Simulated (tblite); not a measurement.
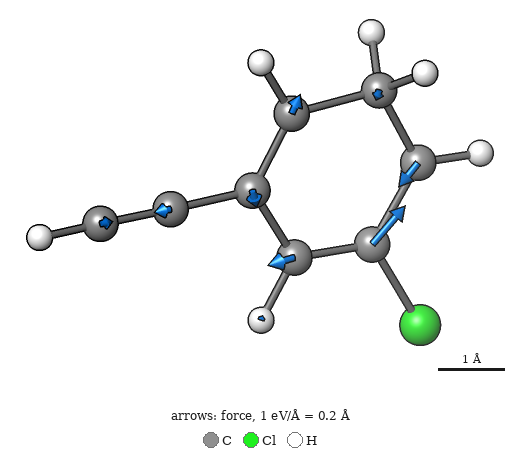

Starting geometry of C8H6Cl (multiplicity 2) with the computed forces as blue arrows. The picture is a ball-and-stick view, seen at a tilt.

Level of theory: GFN2-xTB geometry optimisation, gas phase in tblite 0.8.0. 

What follows when this structure is relaxed?

It isn't relaxed: the largest force vector, on a C atom, is 3.99 eV/Å. The final displacements follow the starting forces only in part (cosine between the two patterns 0.77). Over 15 geometry steps the energy falls by 24.7 kJ/mol. The atom that moves furthest after the best rigid fit is a C atom (0.054 Å). By element the largest moves are C 0.054 Å, H 0.033 Å, Cl 0.020 Å. Near-neighbour distances that change, for instance: C–C 1.446 → 1.357 Å, C–C 1.344 → 1.400 Å, C–C 1.454 → 1.413 Å, C–C 1.333 → 1.365 Å. Bond angles that change, for instance: C–C–C 122.1° → 118.7°, H–C–H 107.7° → 104.4°, Cl–C–C 121.0° → 117.8°. The run took 0.13 s on 1 thread of Arm Neoverse V1, on a shared host.
